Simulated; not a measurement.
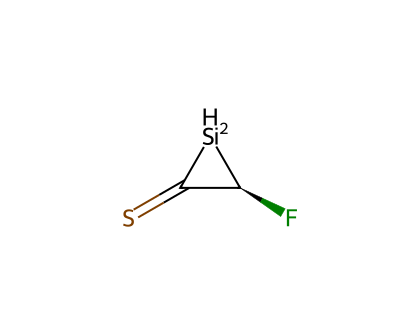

Skeletal drawing of a molecule.

> Transcribe the drawing into SMILES.

F[C@@H]1[SiH2]C1=S

> What is the molecular formula?

C2H3FSSi.

> An optimisation with PBE0-D4/def2-TZVP gave a structure of which point group?

C1.

More results for the same structure follow; atom numbers are the same in all pictures, views and colours differ. The geometry was computed by an optimisation with PBE0-D4/def2-TZVP.

## Geometry

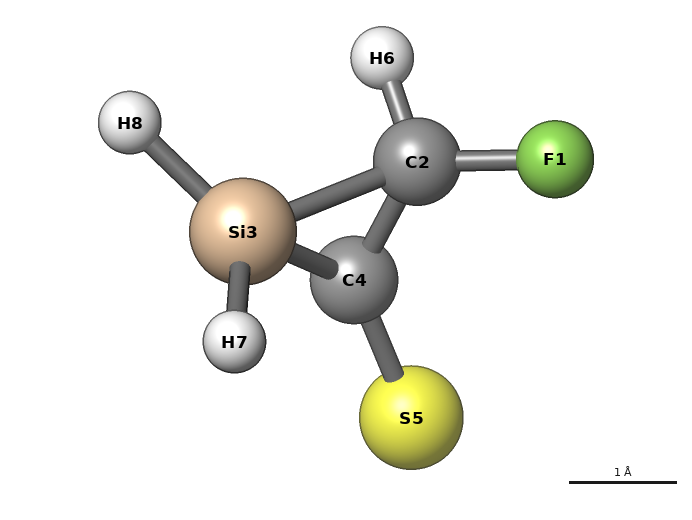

The atoms are numbered.

Give these bond angles: F1–C2–Si3, F1–C2–C4, C2–Si3–C4, C2–Si3–H7, C2–C4–S5, Si3–C2–C4, Si3–C2–H6, Si3–C4–S5, C4–C2–H6, C4–Si3–H7, C4–Si3–H8, H7–Si3–H8.

```csv
angle,degrees
F1–C2–Si3,135.8
F1–C2–C4,122.8
C2–Si3–C4,45.0
C2–Si3–H7,124.6
C2–C4–S5,136.1
Si3–C2–C4,65.2
Si3–C2–H6,100.7
Si3–C4–S5,140.4
C4–C2–H6,113.0
C4–Si3–H7,114.9
C4–Si3–H8,126.7
H7–Si3–H8,115.2
```

## Levels of theory compared

Program: an electronic-structure code.

At this fixed geometry, give HOMO energy (eV), dipole (D) at these levels: B3LYP-D4/def2-TZVPP; PBE-D4/def2-TZVPP; r2SCAN-D4/def2-TZVPP; ωB97M-V/def2-TZVPP.

```json
{"level": "B3LYP-D4/def2-TZVPP", "HOMO energy (eV)": "−5.99", "dipole (D)": "3.35"}
{"level": "PBE-D4/def2-TZVPP", "HOMO energy (eV)": "−5.09", "dipole (D)": "3.05"}
{"level": "r2SCAN-D4/def2-TZVPP", "HOMO energy (eV)": "−5.28", "dipole (D)": "3.29"}
{"level": "ωB97M-V/def2-TZVPP", "HOMO energy (eV)": "−8.32", "dipole (D)": "3.44"}
```

## Vibrations

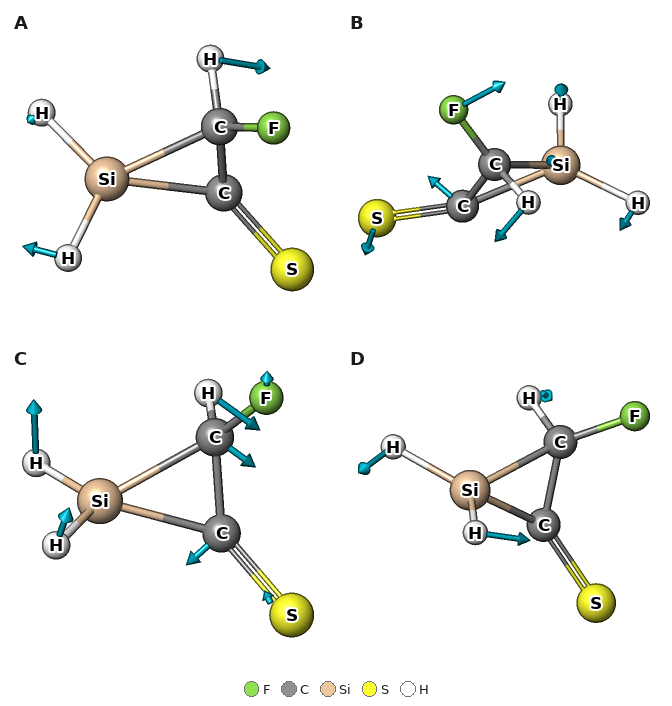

4 normal modes of one molecule or complex, as arrows. Harmonic vibrations computed with RKS PBE0-D4/def2-TZVP at a stationary point of the same level.

> Match the panels to the wavenumbers 161 cm⁻¹, 513 cm⁻¹, 668 cm⁻¹, 880 cm⁻¹.

A: 880 cm⁻¹, angle bending
B: 161 cm⁻¹, angle bending
C: 668 cm⁻¹
D: 513 cm⁻¹, C–Si–H bending

## Thermal motion

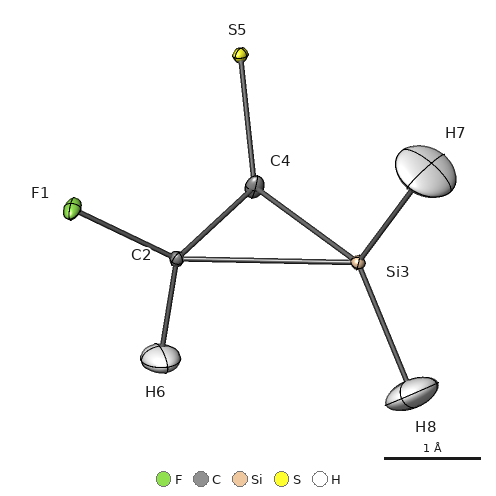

Displacement ellipsoids at the 50 % level, from the internal vibrations of the free molecule (harmonic, no overall translation or rotation; no half-axis is drawn under 0.075 Å). Vibrations computed with RKS PBE0-D4/def2-TZVP. Temperature: 400 K.

List U_eq and the three principal root-mean-square amplitudes for each kind of atom.

| atom | U_eq (Å²) | rms amplitudes (Å) |
| --- | --- | --- |
| F1 | 0.0047 | 0.023, 0.059, 0.100 |
| C2 | 0.0025 | 0.042, 0.047, 0.060 |
| Si3 | 0.0017 | 0.017, 0.044, 0.053 |
| C4 | 0.0045 | 0.043, 0.062, 0.089 |
| S5 | 0.0022 | 0.016, 0.047, 0.064 |
| H6 | 0.0214 | 0.086, 0.131, 0.199 |
| H7 | 0.0389 | 0.086, 0.215, 0.251 |
| H8 | 0.0314 | 0.094, 0.190, 0.222 |

## Charges

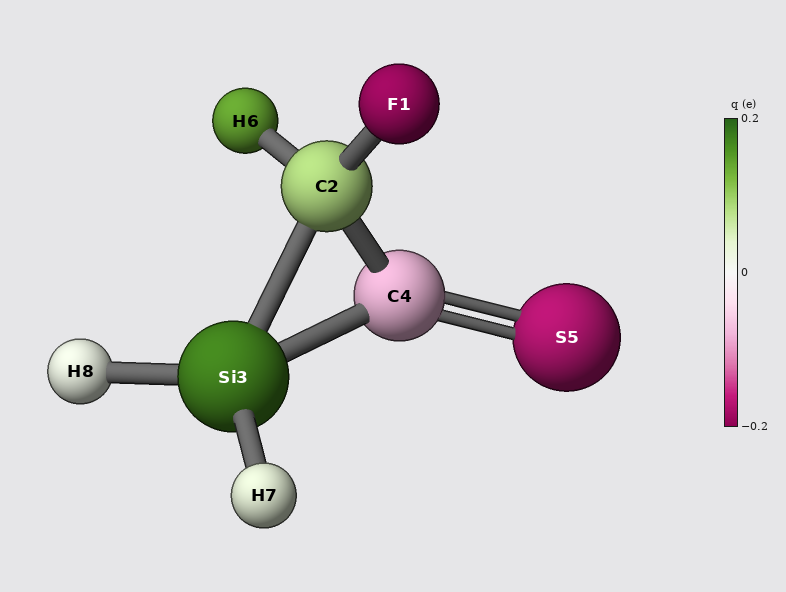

Atoms are coloured by their Mulliken charges. Properties computed with RKS PBE0-D4/def2-TZVP.

List the Mulliken charges.

```
atom  value (e)
  F1      −0.19
  C2       0.08
 Si3       0.17
  C4      −0.08
  S5      −0.17
  H6       0.14
  H7       0.03
  H8       0.02
```

Mulliken values depend strongly on the basis set and can even reverse the polarity of a bond.

Wall times with 8 atoms in the input: PBE-D4/def2-TZVPP single point, 9.5 s; r2SCAN-D4/def2-TZVPP single point, 16 s; B3LYP-D4/def2-TZVPP single point, 18 s; wB97M-V/def2-TZVPP single point, 44 s; PBE0-D4/def2-TZVP relaxation, 5.1 min; PBE0-D4/def2-TZVP vibrational analysis, 8.4 min. They ran on 2 threads of AMD EPYC. Launch command: `dft run in.yaml --threads 2 --pin off --events-out ev --progress --plain --max-ram 4352MiB`. Each time covers all that its run computed. The hosts were shared with other jobs. The program was a development build.
